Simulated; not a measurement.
# Si$_{3}$H$_{8}$O: molecular dynamics (part 1 of 5)

The run: molecular dynamics of Si$_{3}$H$_{8}$O. Method and program: RKS PBE/6-31G*.

It belongs to a series of runs on one base structure; here: dynamics from the highest image of the converged band. Figures and captions count atoms from 1; the log counts them from 0 in places.

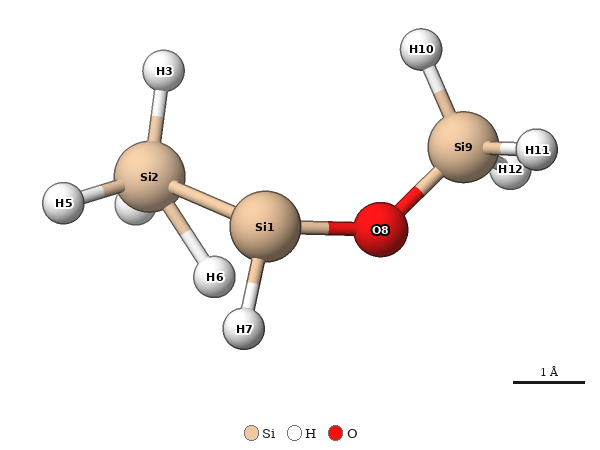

*The starting structure (ball-and-stick view, seen at a tilt; atoms are numbered from 1 in the order of the input).*

Input file:
```yaml
crystal:
  periodic: [false, false, false]
  atoms:
    - { symbol: Si, position_ang: [-0.434638, 0.222481, 0.473912] }
    - { symbol: Si, position_ang: [1.368437, 0.065939, 2.081025] }
    - { symbol: H, position_ang: [0.690733, -0.496386, 3.302535] }
    - { symbol: H, position_ang: [2.687134, -0.670411, 2.037066] }
    - { symbol: H, position_ang: [1.620697, 1.536049, 2.207193] }
    - { symbol: H, position_ang: [1.307229, -0.072739, 0.394989] }
    - { symbol: H, position_ang: [0.059927, 1.05309, -0.694424] }
    - { symbol: O, position_ang: [-0.981633, -1.20041, -0.251948] }
    - { symbol: Si, position_ang: [-1.883982, -2.513496, 0.263879] }
    - { symbol: H, position_ang: [-2.074069, -2.497452, 1.755257] }
    - { symbol: H, position_ang: [-3.227958, -2.487709, -0.399183] }
    - { symbol: H, position_ang: [-1.172476, -3.774253, -0.123003] }
basis:
  gaussian: { orbitals: "6-31G*" }
hamiltonian:
  xc: pbe
md:
  timestep: 0.5
  n_steps: 200
  ensemble: nve
  temperature: 100.0
  initial_velocities: maxwell_boltzmann
  seed: 8410
```

Hardware: 2 threads of Arm Neoverse V2, 24 GiB of memory available, shared host.

Command:
```bash
dft run input.yaml --threads 2 --pin off --max-ram 3072MiB --backend cpu --events-out ev --progress --plain --runs-dir out
```

What the program printed:
```
Engine: dft, aarch64-unknown-linux-gnu
Functional definition: PBE
  parameter kappa = 0.804
  parameter beta = 0.06672455060314922
  exchange = pbe_x(kappa = kappa, mu = beta*pi^2/3)
  correlation = pbe_c(beta = beta)
1113 factors; their error is unknown
mean field evaluation 1: about -25787.5704 eV, gradient 5.5e1 eV
mean field evaluation 2: about -25735.6086 eV, gradient 1.6e2 eV
mean field evaluation 4: about -25792.4096 eV, gradient 1.4e1 eV
mean field evaluation 8: about -25793.3111 eV, gradient 1.7e-1 eV
mean field evaluation 16: about -25793.2037 eV, gradient 1.2e-4 eV
mean field -25793.20367310 eV, -947.8827517252 hartree, gradient 2.0e-5 eV, S^2 0.000000; 0 other end points of the search recorded, 0 dependent functions left out
the calculation of the forces begins
reference -25793.20371852 eV, -947.8827533940 hartree; 29, 29 occupied and 59, 59 virtual orbitals, 1113 factors
md step     0: t =     0.00 fs  T =   100.0 K  F+E_penalty+E_count = -25793.20367310 eV  E_kin = 0.129260 eV  conserved = -25793.07441310 eV  (28 SCF iters)
these checks for a lower state are left out or cut short: starts, cluster_reference, orbital_swaps, neighbouring_geometries, increment
1113 factors; their error is unknown
mean field -25793.20254383 eV, -947.8827102251 hartree, gradient 2.3e-5 eV, S^2 0.000000; 0 other end points of the search recorded, 0 dependent functions left out
the calculation of the forces begins
reference -25793.20258925 eV, -947.8827118942 hartree; 29, 29 occupied and 59, 59 virtual orbitals, 1113 factors
md step     1: t =     0.50 fs  T =    99.1 K  F+E_penalty+E_count = -25793.20254383 eV  E_kin = 0.128138 eV  conserved = -25793.07440603 eV  (23 SCF iters)
[... from here on the SCF iterations and repeated set-up lines of each step are left out, up to the last step ...]
md step     2: t =     1.00 fs  T =    96.6 K  F+E_penalty+E_count = -25793.19926903 eV  E_kin = 0.124885 eV  conserved = -25793.07438451 eV  (23 SCF iters)
md step     3: t =     1.50 fs  T =    92.7 K  F+E_penalty+E_count = -25793.19419231 eV  E_kin = 0.119841 eV  conserved = -25793.07435174 eV  (23 SCF iters)
md step     4: t =     2.00 fs  T =    87.8 K  F+E_penalty+E_count = -25793.18783506 eV  E_kin = 0.113522 eV  conserved = -25793.07431263 eV  (23 SCF iters)
md step     5: t =     2.50 fs  T =    82.4 K  F+E_penalty+E_count = -25793.18081887 eV  E_kin = 0.106546 eV  conserved = -25793.07427309 eV  (23 SCF iters)
md step     6: t =     3.00 fs  T =    77.0 K  F+E_penalty+E_count = -25793.17377298 eV  E_kin = 0.099534 eV  conserved = -25793.07423875 eV  (24 SCF iters)
md step     7: t =     3.50 fs  T =    72.0 K  F+E_penalty+E_count = -25793.16724350 eV  E_kin = 0.093029 eV  conserved = -25793.07421438 eV  (23 SCF iters)
md step     8: t =     4.00 fs  T =    67.6 K  F+E_penalty+E_count = -25793.16161867 eV  E_kin = 0.087416 eV  conserved = -25793.07420280 eV  (24 SCF iters)
md step     9: t =     4.50 fs  T =    64.1 K  F+E_penalty+E_count = -25793.15708430 eV  E_kin = 0.082880 eV  conserved = -25793.07420448 eV  (23 SCF iters)
md step    10: t =     5.00 fs  T =    61.4 K  F+E_penalty+E_count = -25793.15361596 eV  E_kin = 0.079398 eV  conserved = -25793.07421751 eV  (24 SCF iters)
md step    11: t =     5.50 fs  T =    59.4 K  F+E_penalty+E_count = -25793.15100813 eV  E_kin = 0.076770 eV  conserved = -25793.07423832 eV  (23 SCF iters)
md step    12: t =     6.00 fs  T =    57.8 K  F+E_penalty+E_count = -25793.14893175 eV  E_kin = 0.074670 eV  conserved = -25793.07426207 eV  (23 SCF iters)
md step    13: t =     6.50 fs  T =    56.3 K  F+E_penalty+E_count = -25793.14700942 eV  E_kin = 0.072726 eV  conserved = -25793.07428387 eV  (23 SCF iters)
md step    14: t =     7.00 fs  T =    54.6 K  F+E_penalty+E_count = -25793.14489301 eV  E_kin = 0.070593 eV  conserved = -25793.07429958 eV  (23 SCF iters)
md step    15: t =     7.50 fs  T =    52.6 K  F+E_penalty+E_count = -25793.14233128 eV  E_kin = 0.068025 eV  conserved = -25793.07430609 eV  (23 SCF iters)
md step    16: t =     8.00 fs  T =    50.2 K  F+E_penalty+E_count = -25793.13921866 eV  E_kin = 0.064917 eV  conserved = -25793.07430192 eV  (24 SCF iters)
md step    17: t =     8.50 fs  T =    47.4 K  F+E_penalty+E_count = -25793.13561862 eV  E_kin = 0.061331 eV  conserved = -25793.07428713 eV  (24 SCF iters)
md step    18: t =     9.00 fs  T =    44.5 K  F+E_penalty+E_count = -25793.13176092 eV  E_kin = 0.057497 eV  conserved = -25793.07426400 eV  (23 SCF iters)
md step    19: t =     9.50 fs  T =    41.6 K  F+E_penalty+E_count = -25793.12801092 eV  E_kin = 0.053775 eV  conserved = -25793.07423555 eV  (24 SCF iters)
md step    20: t =    10.00 fs  T =    39.2 K  F+E_penalty+E_count = -25793.12481864 eV  E_kin = 0.050613 eV  conserved = -25793.07420596 eV  (24 SCF iters)
md step    21: t =    10.50 fs  T =    37.5 K  F+E_penalty+E_count = -25793.12265139 eV  E_kin = 0.048471 eV  conserved = -25793.07417995 eV  (23 SCF iters)
md step    22: t =    11.00 fs  T =    36.9 K  F+E_penalty+E_count = -25793.12191946 eV  E_kin = 0.047758 eV  conserved = -25793.07416187 eV  (23 SCF iters)
md step    23: t =    11.50 fs  T =    37.7 K  F+E_penalty+E_count = -25793.12290686 eV  E_kin = 0.048752 eV  conserved = -25793.07415528 eV  (29 SCF iters)
md step    24: t =    12.00 fs  T =    39.9 K  F+E_penalty+E_count = -25793.12571691 eV  E_kin = 0.051555 eV  conserved = -25793.07416184 eV  (23 SCF iters)
md step    25: t =    12.50 fs  T =    43.4 K  F+E_penalty+E_count = -25793.13024478 eV  E_kin = 0.056063 eV  conserved = -25793.07418134 eV  (23 SCF iters)
md step    26: t =    13.00 fs  T =    47.9 K  F+E_penalty+E_count = -25793.13618174 eV  E_kin = 0.061970 eV  conserved = -25793.07421149 eV  (24 SCF iters)
md step    27: t =    13.50 fs  T =    53.2 K  F+E_penalty+E_count = -25793.14305245 eV  E_kin = 0.068804 eV  conserved = -25793.07424807 eV  (24 SCF iters)
md step    28: t =    14.00 fs  T =    58.8 K  F+E_penalty+E_count = -25793.15028081 eV  E_kin = 0.075995 eV  conserved = -25793.07428584 eV  (23 SCF iters)
md step    29: t =    14.50 fs  T =    64.2 K  F+E_penalty+E_count = -25793.15727298 eV  E_kin = 0.082954 eV  conserved = -25793.07431933 eV  (24 SCF iters)
md step    30: t =    15.00 fs  T =    69.0 K  F+E_penalty+E_count = -25793.16350376 eV  E_kin = 0.089160 eV  conserved = -25793.07434333 eV  (24 SCF iters)
md step    31: t =    15.50 fs  T =    72.9 K  F+E_penalty+E_count = -25793.16859381 eV  E_kin = 0.094239 eV  conserved = -25793.07435517 eV  (24 SCF iters)
md step    32: t =    16.00 fs  T =    75.8 K  F+E_penalty+E_count = -25793.17235938 eV  E_kin = 0.098006 eV  conserved = -25793.07435334 eV  (23 SCF iters)
md step    33: t =    16.50 fs  T =    77.7 K  F+E_penalty+E_count = -25793.17483242 eV  E_kin = 0.100493 eV  conserved = -25793.07433901 eV  (23 SCF iters)
md step    34: t =    17.00 fs  T =    78.9 K  F+E_penalty+E_count = -25793.17624219 eV  E_kin = 0.101927 eV  conserved = -25793.07431538 eV  (23 SCF iters)
md step    35: t =    17.50 fs  T =    79.4 K  F+E_penalty+E_count = -25793.17696392 eV  E_kin = 0.102677 eV  conserved = -25793.07428728 eV  (23 SCF iters)
md step    36: t =    18.00 fs  T =    79.8 K  F+E_penalty+E_count = -25793.17744245 eV  E_kin = 0.103182 eV  conserved = -25793.07426025 eV  (24 SCF iters)
md step    37: t =    18.50 fs  T =    80.4 K  F+E_penalty+E_count = -25793.17810526 eV  E_kin = 0.103866 eV  conserved = -25793.07423944 eV  (23 SCF iters)
md step    38: t =    19.00 fs  T =    81.3 K  F+E_penalty+E_count = -25793.17928124 eV  E_kin = 0.105053 eV  conserved = -25793.07422867 eV  (22 SCF iters)
md step    39: t =    19.50 fs  T =    82.7 K  F+E_penalty+E_count = -25793.18114054 eV  E_kin = 0.106911 eV  conserved = -25793.07422965 eV  (23 SCF iters)
md step    40: t =    20.00 fs  T =    84.7 K  F+E_penalty+E_count = -25793.18366693 eV  E_kin = 0.109425 eV  conserved = -25793.07424185 eV  (23 SCF iters)
md step    41: t =    20.50 fs  T =    87.0 K  F+E_penalty+E_count = -25793.18666586 eV  E_kin = 0.112403 eV  conserved = -25793.07426267 eV  (23 SCF iters)
md step    42: t =    21.00 fs  T =    89.4 K  F+E_penalty+E_count = -25793.18980488 eV  E_kin = 0.115517 eV  conserved = -25793.07428813 eV  (23 SCF iters)
md step    43: t =    21.50 fs  T =    91.6 K  F+E_penalty+E_count = -25793.19267622 eV  E_kin = 0.118363 eV  conserved = -25793.07431371 eV  (23 SCF iters)
md step    44: t =    22.00 fs  T =    93.2 K  F+E_penalty+E_count = -25793.19486854 eV  E_kin = 0.120533 eV  conserved = -25793.07433515 eV  (23 SCF iters)
md step    45: t =    22.50 fs  T =    94.1 K  F+E_penalty+E_count = -25793.19603504 eV  E_kin = 0.121686 eV  conserved = -25793.07434909 eV  (22 SCF iters)
md step    46: t =    23.00 fs  T =    94.1 K  F+E_penalty+E_count = -25793.19594781 eV  E_kin = 0.121594 eV  conserved = -25793.07435334 eV  (23 SCF iters)
md step    47: t =    23.50 fs  T =    93.0 K  F+E_penalty+E_count = -25793.19453239 eV  E_kin = 0.120185 eV  conserved = -25793.07434717 eV  (23 SCF iters)
md step    48: t =    24.00 fs  T =    90.9 K  F+E_penalty+E_count = -25793.19187981 eV  E_kin = 0.117548 eV  conserved = -25793.07433137 eV  (23 SCF iters)
md step    49: t =    24.50 fs  T =    88.1 K  F+E_penalty+E_count = -25793.18823605 eV  E_kin = 0.113928 eV  conserved = -25793.07430785 eV  (28 SCF iters)
md step    50: t =    25.00 fs  T =    84.9 K  F+E_penalty+E_count = -25793.18397193 eV  E_kin = 0.109692 eV  conserved = -25793.07427946 eV  (22 SCF iters)
md step    51: t =    25.50 fs  T =    81.5 K  F+E_penalty+E_count = -25793.17953706 eV  E_kin = 0.105287 eV  conserved = -25793.07424968 eV  (23 SCF iters)
md step    52: t =    26.00 fs  T =    78.3 K  F+E_penalty+E_count = -25793.17540332 eV  E_kin = 0.101181 eV  conserved = -25793.07422241 eV  (23 SCF iters)
md step    53: t =    26.50 fs  T =    75.7 K  F+E_penalty+E_count = -25793.17200387 eV  E_kin = 0.097803 eV  conserved = -25793.07420115 eV  (23 SCF iters)
md step    54: t =    27.00 fs  T =    73.9 K  F+E_penalty+E_count = -25793.16967655 eV  E_kin = 0.095488 eV  conserved = -25793.07418872 eV  (23 SCF iters)
md step    55: t =    27.50 fs  T =    73.1 K  F+E_penalty+E_count = -25793.16861895 eV  E_kin = 0.094432 eV  conserved = -25793.07418671 eV  (23 SCF iters)
md step    56: t =    28.00 fs  T =    73.2 K  F+E_penalty+E_count = -25793.16886317 eV  E_kin = 0.094668 eV  conserved = -25793.07419517 eV  (23 SCF iters)
md step    57: t =    28.50 fs  T =    74.3 K  F+E_penalty+E_count = -25793.17027538 eV  E_kin = 0.096063 eV  conserved = -25793.07421264 eV  (22 SCF iters)
md step    58: t =    29.00 fs  T =    76.1 K  F+E_penalty+E_count = -25793.17258132 eV  E_kin = 0.098345 eV  conserved = -25793.07423591 eV  (23 SCF iters)
md step    59: t =    29.50 fs  T =    78.3 K  F+E_penalty+E_count = -25793.17541635 eV  E_kin = 0.101155 eV  conserved = -25793.07426104 eV  (23 SCF iters)
md step    60: t =    30.00 fs  T =    80.5 K  F+E_penalty+E_count = -25793.17839007 eV  E_kin = 0.104107 eV  conserved = -25793.07428328 eV  (22 SCF iters)
md step    61: t =    30.50 fs  T =    82.7 K  F+E_penalty+E_count = -25793.18115751 eV  E_kin = 0.106859 eV  conserved = -25793.07429851 eV  (24 SCF iters)
md step    62: t =    31.00 fs  T =    84.5 K  F+E_penalty+E_count = -25793.18348139 eV  E_kin = 0.109177 eV  conserved = -25793.07430424 eV  (23 SCF iters)
md step    63: t =    31.50 fs  T =    85.9 K  F+E_penalty+E_count = -25793.18527350 eV  E_kin = 0.110974 eV  conserved = -25793.07429990 eV  (22 SCF iters)
md step    64: t =    32.00 fs  T =    86.9 K  F+E_penalty+E_count = -25793.18660610 eV  E_kin = 0.112320 eV  conserved = -25793.07428639 eV  (22 SCF iters)
md step    65: t =    32.50 fs  T =    87.7 K  F+E_penalty+E_count = -25793.18769248 eV  E_kin = 0.113425 eV  conserved = -25793.07426709 eV  (22 SCF iters)
md step    66: t =    33.00 fs  T =    88.7 K  F+E_penalty+E_count = -25793.18883631 eV  E_kin = 0.114590 eV  conserved = -25793.07424640 eV  (23 SCF iters)
md step    67: t =    33.50 fs  T =    89.8 K  F+E_penalty+E_count = -25793.19036342 eV  E_kin = 0.116134 eV  conserved = -25793.07422901 eV  (22 SCF iters)
md step    68: t =    34.00 fs  T =    91.5 K  F+E_penalty+E_count = -25793.19254911 eV  E_kin = 0.118331 eV  conserved = -25793.07421859 eV  (23 SCF iters)
md step    69: t =    34.50 fs  T =    93.9 K  F+E_penalty+E_count = -25793.19555847 eV  E_kin = 0.121341 eV  conserved = -25793.07421749 eV  (23 SCF iters)
md step    70: t =    35.00 fs  T =    96.8 K  F+E_penalty+E_count = -25793.19941014 eV  E_kin = 0.125185 eV  conserved = -25793.07422552 eV  (23 SCF iters)
md step    71: t =    35.50 fs  T =   100.4 K  F+E_penalty+E_count = -25793.20397363 eV  E_kin = 0.129732 eV  conserved = -25793.07424145 eV  (23 SCF iters)
md step    72: t =    36.00 fs  T =   104.2 K  F+E_penalty+E_count = -25793.20899419 eV  E_kin = 0.134732 eV  conserved = -25793.07426255 eV  (24 SCF iters)
md step    73: t =    36.50 fs  T =   108.2 K  F+E_penalty+E_count = -25793.21413991 eV  E_kin = 0.139855 eV  conserved = -25793.07428458 eV  (23 SCF iters)
md step    74: t =    37.00 fs  T =   112.0 K  F+E_penalty+E_count = -25793.21906138 eV  E_kin = 0.144757 eV  conserved = -25793.07430418 eV  (27 SCF iters)
md step    75: t =    37.50 fs  T =   115.4 K  F+E_penalty+E_count = -25793.22344636 eV  E_kin = 0.149128 eV  conserved = -25793.07431838 eV  (23 SCF iters)
md step    76: t =    38.00 fs  T =   118.2 K  F+E_penalty+E_count = -25793.22706472 eV  E_kin = 0.152739 eV  conserved = -25793.07432594 eV  (23 SCF iters)
md step    77: t =    38.50 fs  T =   120.3 K  F+E_penalty+E_count = -25793.22979347 eV  E_kin = 0.155467 eV  conserved = -25793.07432614 eV  (23 SCF iters)
md step    78: t =    39.00 fs  T =   121.7 K  F+E_penalty+E_count = -25793.23162522 eV  E_kin = 0.157305 eV  conserved = -25793.07432024 eV  (23 SCF iters)
md step    79: t =    39.50 fs  T =   122.5 K  F+E_penalty+E_count = -25793.23265526 eV  E_kin = 0.158346 eV  conserved = -25793.07430898 eV  (23 SCF iters)
md step    80: t =    40.00 fs  T =   122.8 K  F+E_penalty+E_count = -25793.23305960 eV  E_kin = 0.158765 eV  conserved = -25793.07429485 eV  (23 SCF iters)
md step    81: t =    40.50 fs  T =   122.8 K  F+E_penalty+E_count = -25793.23306017 eV  E_kin = 0.158780 eV  conserved = -25793.07428023 eV  (23 SCF iters)
md step    82: t =    41.00 fs  T =   122.7 K  F+E_penalty+E_count = -25793.23288840 eV  E_kin = 0.158621 eV  conserved = -25793.07426717 eV  (23 SCF iters)
md step    83: t =    41.50 fs  T =   122.6 K  F+E_penalty+E_count = -25793.23275089 eV  E_kin = 0.158493 eV  conserved = -25793.07425757 eV  (22 SCF iters)
md step    84: t =    42.00 fs  T =   122.7 K  F+E_penalty+E_count = -25793.23280091 eV  E_kin = 0.158548 eV  conserved = -25793.07425277 eV  (23 SCF iters)
md step    85: t =    42.50 fs  T =   122.9 K  F+E_penalty+E_count = -25793.23311899 eV  E_kin = 0.158866 eV  conserved = -25793.07425260 eV  (23 SCF iters)
md step    86: t =    43.00 fs  T =   123.4 K  F+E_penalty+E_count = -25793.23370764 eV  E_kin = 0.159451 eV  conserved = -25793.07425697 eV  (22 SCF iters)
md step    87: t =    43.50 fs  T =   124.0 K  F+E_penalty+E_count = -25793.23449563 eV  E_kin = 0.160231 eV  conserved = -25793.07426503 eV  (22 SCF iters)
md step    88: t =    44.00 fs  T =   124.6 K  F+E_penalty+E_count = -25793.23535423 eV  E_kin = 0.161079 eV  conserved = -25793.07427524 eV  (23 SCF iters)
md step    89: t =    44.50 fs  T =   125.2 K  F+E_penalty+E_count = -25793.23612260 eV  E_kin = 0.161837 eV  conserved = -25793.07428558 eV  (23 SCF iters)
md step    90: t =    45.00 fs  T =   125.6 K  F+E_penalty+E_count = -25793.23663925 eV  E_kin = 0.162345 eV  conserved = -25793.07429395 eV  (22 SCF iters)
md step    91: t =    45.50 fs  T =   125.7 K  F+E_penalty+E_count = -25793.23677528 eV  E_kin = 0.162477 eV  conserved = -25793.07429844 eV  (23 SCF iters)
md step    92: t =    46.00 fs  T =   125.5 K  F+E_penalty+E_count = -25793.23646471 eV  E_kin = 0.162167 eV  conserved = -25793.07429767 eV  (22 SCF iters)
md step    93: t =    46.50 fs  T =   124.9 K  F+E_penalty+E_count = -25793.23572610 eV  E_kin = 0.161435 eV  conserved = -25793.07429092 eV  (23 SCF iters)
md step    94: t =    47.00 fs  T =   124.1 K  F+E_penalty+E_count = -25793.23467104 eV  E_kin = 0.160392 eV  conserved = -25793.07427931 eV  (23 SCF iters)
md step    95: t =    47.50 fs  T =   123.2 K  F+E_penalty+E_count = -25793.23349174 eV  E_kin = 0.159228 eV  conserved = -25793.07426355 eV  (23 SCF iters)
md step    96: t =    48.00 fs  T =   122.4 K  F+E_penalty+E_count = -25793.23243582 eV  E_kin = 0.158189 eV  conserved = -25793.07424727 eV  (23 SCF iters)
md step    97: t =    48.50 fs  T =   121.9 K  F+E_penalty+E_count = -25793.23175987 eV  E_kin = 0.157527 eV  conserved = -25793.07423322 eV  (23 SCF iters)
md step    98: t =    49.00 fs  T =   121.8 K  F+E_penalty+E_count = -25793.23168232 eV  E_kin = 0.157458 eV  conserved = -25793.07422449 eV  (28 SCF iters)
md step    99: t =    49.50 fs  T =   122.3 K  F+E_penalty+E_count = -25793.23233823 eV  E_kin = 0.158116 eV  conserved = -25793.07422261 eV  (23 SCF iters)
md step   100: t =    50.00 fs  T =   123.4 K  F+E_penalty+E_count = -25793.23375257 eV  E_kin = 0.159524 eV  conserved = -25793.07422816 eV  (23 SCF iters)
md step   101: t =    50.50 fs  T =   125.0 K  F+E_penalty+E_count = -25793.23583468 eV  E_kin = 0.161595 eV  conserved = -25793.07423963 eV  (24 SCF iters)
md step   102: t =    51.00 fs  T =   127.0 K  F+E_penalty+E_count = -25793.23839871 eV  E_kin = 0.164144 eV  conserved = -25793.07425422 eV  (23 SCF iters)
md step   103: t =    51.50 fs  T =   129.1 K  F+E_penalty+E_count = -25793.24120407 eV  E_kin = 0.166935 eV  conserved = -25793.07426951 eV  (23 SCF iters)
md step   104: t =    52.00 fs  T =   131.3 K  F+E_penalty+E_count = -25793.24400269 eV  E_kin = 0.169721 eV  conserved = -25793.07428215 eV  (22 SCF iters)
md step   105: t =    52.50 fs  T =   133.3 K  F+E_penalty+E_count = -25793.24658834 eV  E_kin = 0.172298 eV  conserved = -25793.07428987 eV  (23 SCF iters)
md step   106: t =    53.00 fs  T =   135.0 K  F+E_penalty+E_count = -25793.24883275 eV  E_kin = 0.174541 eV  conserved = -25793.07429129 eV  (23 SCF iters)
md step   107: t =    53.50 fs  T =   136.5 K  F+E_penalty+E_count = -25793.25070536 eV  E_kin = 0.176419 eV  conserved = -25793.07428678 eV  (23 SCF iters)
md step   108: t =    54.00 fs  T =   137.7 K  F+E_penalty+E_count = -25793.25227134 eV  E_kin = 0.177994 eV  conserved = -25793.07427719 eV  (23 SCF iters)
md step   109: t =    54.50 fs  T =   138.8 K  F+E_penalty+E_count = -25793.25367365 eV  E_kin = 0.179409 eV  conserved = -25793.07426494 eV  (24 SCF iters)
md step   110: t =    55.00 fs  T =   139.9 K  F+E_penalty+E_count = -25793.25509881 eV  E_kin = 0.180846 eV  conserved = -25793.07425262 eV  (23 SCF iters)
md step   111: t =    55.50 fs  T =   141.2 K  F+E_penalty+E_count = -25793.25673622 eV  E_kin = 0.182493 eV  conserved = -25793.07424283 eV  (23 SCF iters)
```

Time and hardware: the PBE/6-31G* dynamics run behind this (12 atoms in its input) took 5.4 min on 2 threads of Arm Neoverse V2. The machine was shared with other jobs. The program was a development build.
